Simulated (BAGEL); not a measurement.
# C5H8 (1,1-dimethylallene) at HF/STO-3G (density fitting with cc-pvqz-jkfit)

Aim: the energy change on altering one bond length of C5H8 (1,1-dimethylallene) at HF/STO-3G (density fitting with cc-pvqz-jkfit), from 2 runs. 

Program for the calculation: BAGEL 1.2.2.

1 further run of the same task is left out (it didn't finish).

### Step 1. The molecule

C5H8 has 13 atoms, charge 0, and is taken as a singlet. As SMILES, `C=C=C(C)C`. The shape is that of a PBE0-D4/def2-TZVP optimisation.

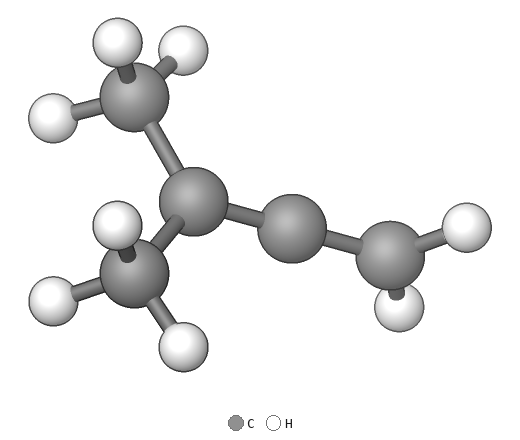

The structure, seen from a chosen angle (carbon grey, hydrogen white).

### Step 2. The energy at HF/STO-3G (density fitting with cc-pvqz-jkfit)

Contents of job.json:

```json
{ "bagel" : [

{
  "title" : "molecule",
  "basis" : "sto-3g",
  "df_basis" : "cc-pvqz-jkfit",
  "angstrom" : true,
  "geometry" : [
    { "atom" : "C", "xyz" : [   -1.820820,    0.665170,   -1.416290 ] },
    { "atom" : "C", "xyz" : [   -0.833910,    0.304840,   -0.648500 ] },
    { "atom" : "C", "xyz" : [    0.155090,   -0.056520,    0.120770 ] },
    { "atom" : "C", "xyz" : [    0.831080,    0.916070,    1.043000 ] },
    { "atom" : "C", "xyz" : [    0.672960,   -1.465510,    0.126930 ] },
    { "atom" : "H", "xyz" : [   -2.851840,    0.603780,   -1.080100 ] },
    { "atom" : "H", "xyz" : [   -1.649170,    1.040300,   -2.421080 ] },
    { "atom" : "H", "xyz" : [    0.757220,    0.573430,    2.080400 ] },
    { "atom" : "H", "xyz" : [    0.391020,    1.910190,    0.974110 ] },
    { "atom" : "H", "xyz" : [    1.897460,    0.989890,    0.805400 ] },
    { "atom" : "H", "xyz" : [    0.590230,   -1.898640,    1.129240 ] },
    { "atom" : "H", "xyz" : [    1.733980,   -1.483800,   -0.143160 ] },
    { "atom" : "H", "xyz" : [    0.126690,   -2.099200,   -0.570700 ] }
  ]
},
{
  "title" : "hf"
},
{
  "title" : "print",
  "file" : "orbitals.molden",
  "orbitals" : true
}

]}
```

Launch:

```
$ BAGEL_NUM_THREADS=1 BAGEL job.json > job.out
```

The program printed:

```text
* using 1 threads per process

  ===============================================================
  ===============================================================

  *** Geometry ***

  { "atom" : "C", "xyz" : [     -3.440851,      1.256989,     -2.676400 ] },
  { "atom" : "C", "xyz" : [     -1.575862,      0.576064,     -1.225487 ] },
  { "atom" : "C", "xyz" : [      0.293078,     -0.106807,      0.228222 ] },
  { "atom" : "C", "xyz" : [      1.570514,      1.731121,      1.970984 ] },
  { "atom" : "C", "xyz" : [      1.271710,     -2.769413,      0.239863 ] },
  { "atom" : "H", "xyz" : [     -5.389197,      1.140979,     -2.041093 ] },
  { "atom" : "H", "xyz" : [     -3.116480,      1.965882,     -4.575178 ] },
  { "atom" : "H", "xyz" : [      1.430938,      1.083626,      3.931386 ] },
  { "atom" : "H", "xyz" : [      0.738921,      3.609736,      1.840801 ] },
  { "atom" : "H", "xyz" : [      3.585680,      1.870621,      1.521985 ] },
  { "atom" : "H", "xyz" : [      1.115373,     -3.587910,      2.133954 ] },
  { "atom" : "H", "xyz" : [      3.276747,     -2.803976,     -0.270533 ] },
  { "atom" : "H", "xyz" : [      0.239409,     -3.966913,     -1.078467 ] },

  Number of auxiliary basis functions:      938

  Since a DF basis is specified, we compute 2- and 3-index integrals:
    o Being stored without compression. Storage requirement is 0.008 GB

  Number of basis functions:       33
  Number of electrons      :       38

    * METHOD: MOLECULE                             0.96

  *** RHF ***

  === Nuclear Repulsion ===
   157.9181337097

      * DIIS with orbital gradients will be used.

  === RHF iteration (sto-3g) ===
      0       -191.55296748          0.00835137           0.05
      1       -191.58656913          0.00272166           0.05
      2       -191.58933661          0.00112406           0.05
      3       -191.58976591          0.00007542           0.05
      4       -191.58976776          0.00001169           0.05
      5       -191.58976781          0.00000396           0.05
      6       -191.58976782          0.00000152           0.05
      7       -191.58976782          0.00000036           0.05
      8       -191.58976782          0.00000004           0.05
      9       -191.58976782          0.00000001           0.05
     10       -191.58976782          0.00000000           0.05
    * SCF iteration converged.

    * Permanent dipole moment:
           (   -0.148551,     0.054275,    -0.115503) a.u.

    * METHOD: HF                                   0.71

    * METHOD: PRINT                                0.00

  ===============================================================
```

It took 1.8 s on 1 thread of Arm Neoverse V1, shared host; peak memory 0.092 GiB.

### Step 3. The distorted shape

Contents of input.json:

```json
{ "bagel" : [

{
  "title" : "molecule",
  "basis" : "sto-3g",
  "df_basis" : "cc-pvqz-jkfit",
  "angstrom" : true,
  "geometry" : [
    { "atom" : "C", "xyz" : [      -2.673888,       0.606116,      -1.226218 ] },
    { "atom" : "C", "xyz" : [      -1.686978,       0.245786,      -0.458428 ] },
    { "atom" : "C", "xyz" : [      -0.697978,      -0.115574,       0.310842 ] },
    { "atom" : "C", "xyz" : [      -0.021988,       0.857016,       1.233072 ] },
    { "atom" : "C", "xyz" : [      -0.180108,      -1.524564,       0.317002 ] },
    { "atom" : "H", "xyz" : [      -3.704908,       0.544726,      -0.890028 ] },
    { "atom" : "H", "xyz" : [      -2.502238,       0.981246,      -2.231008 ] },
    { "atom" : "H", "xyz" : [      -0.095848,       0.514376,       2.270472 ] },
    { "atom" : "H", "xyz" : [      -0.462048,       1.851136,       1.164182 ] },
    { "atom" : "H", "xyz" : [       1.897460,       0.989890,       0.805400 ] },
    { "atom" : "H", "xyz" : [      -0.262838,      -1.957694,       1.319312 ] },
    { "atom" : "H", "xyz" : [       0.880912,      -1.542854,       0.046912 ] },
    { "atom" : "H", "xyz" : [      -0.726378,      -2.158254,      -0.380628 ] }
  ]
},

{ "title" : "hf", "charge" : 0 },

{ "title" : "print", "file" : "orbitals.molden", "orbitals" : true }

]}
```

Launch:

```
$ BAGEL_NUM_THREADS=1 BAGEL input.json > input.out
```

The program printed:

```text
* using 1 threads per process

  ===============================================================
  ===============================================================

  *** Geometry ***

  { "atom" : "C", "xyz" : [     -5.052916,      1.145393,     -2.317216 ] },
  { "atom" : "C", "xyz" : [     -3.187926,      0.464468,     -0.866303 ] },
  { "atom" : "C", "xyz" : [     -1.318987,     -0.218403,      0.587406 ] },
  { "atom" : "C", "xyz" : [     -0.041551,      1.619526,      2.330168 ] },
  { "atom" : "C", "xyz" : [     -0.340355,     -2.881008,      0.599047 ] },
  { "atom" : "H", "xyz" : [     -7.001261,      1.029383,     -1.681909 ] },
  { "atom" : "H", "xyz" : [     -4.728545,      1.854286,     -4.215994 ] },
  { "atom" : "H", "xyz" : [     -0.181126,      0.972030,      4.290570 ] },
  { "atom" : "H", "xyz" : [     -0.873144,      3.498140,      2.199985 ] },
  { "atom" : "H", "xyz" : [      3.585680,      1.870621,      1.521985 ] },
  { "atom" : "H", "xyz" : [     -0.496692,     -3.699505,      2.493138 ] },
  { "atom" : "H", "xyz" : [      1.664682,     -2.915572,      0.088651 ] },
  { "atom" : "H", "xyz" : [     -1.372655,     -4.078509,     -0.719283 ] },

  Number of auxiliary basis functions:      938

  Since a DF basis is specified, we compute 2- and 3-index integrals:
    o Being stored without compression. Storage requirement is 0.008 GB

  Number of basis functions:       33
  Number of electrons      :       38

    * METHOD: MOLECULE                             0.99

  *** RHF ***

  === Nuclear Repulsion ===
   155.5621390681

      * DIIS with orbital gradients will be used.

  === RHF iteration (sto-3g) ===
      0       -191.30835856          0.01117632           0.06
      1       -191.36358105          0.00518811           0.05
      2       -191.37213848          0.00149195           0.06
      3       -191.37316117          0.00019785           0.05
      4       -191.37318358          0.00006841           0.05
      5       -191.37318668          0.00002429           0.05
      6       -191.37318706          0.00000646           0.05
      7       -191.37318709          0.00000217           0.05
      8       -191.37318710          0.00000061           0.05
      9       -191.37318710          0.00000022           0.05
     10       -191.37318710          0.00000008           0.05
     11       -191.37318710          0.00000002           0.05
     12       -191.37318710          0.00000001           0.05
    * SCF iteration converged.

    * Permanent dipole moment:
           (    0.187649,     0.092531,    -0.080028) a.u.

    * METHOD: HF                                   0.84

    * METHOD: PRINT                                0.00

  ===============================================================
```

Run time: 1.9 s. Hardware: 1 thread of Arm Neoverse V1, shared host; peak memory 0.093 GiB.

### Step 4. Summary of results

At HF/STO-3G (density fitting with cc-pvqz-jkfit):

| quantity | value |
| --- | --- |
| first shape: total energy | -191.58977 Eh |
| first shape: dipole moment | 0.50 D |
| first shape: HOMO energy | -7.78 eV |
| first shape: LUMO energy | 8.65 eV |
| first shape: HOMO–LUMO gap | 16.43 eV |
| distorted shape: total energy | -191.37319 Eh |
| distorted shape: dipole moment | 0.57 D |
| distorted shape: HOMO energy | -6.94 eV |
| distorted shape: LUMO energy | 5.29 eV |
| distorted shape: HOMO–LUMO gap | 12.23 eV |
| energy change with the C4–H10 bond stretched from 1.095 to 1.971 Å | 5.893 eV |

In words: With the C4–H10 bond stretched from 1.095 to 1.971 Å the energy rises by 5.89 eV (569 kJ/mol). The first shape isn't relaxed at this level, so the change isn't measured from a minimum. A restricted reference can't describe the breaking bond well at this length. The minimal basis adds a large error of its own.
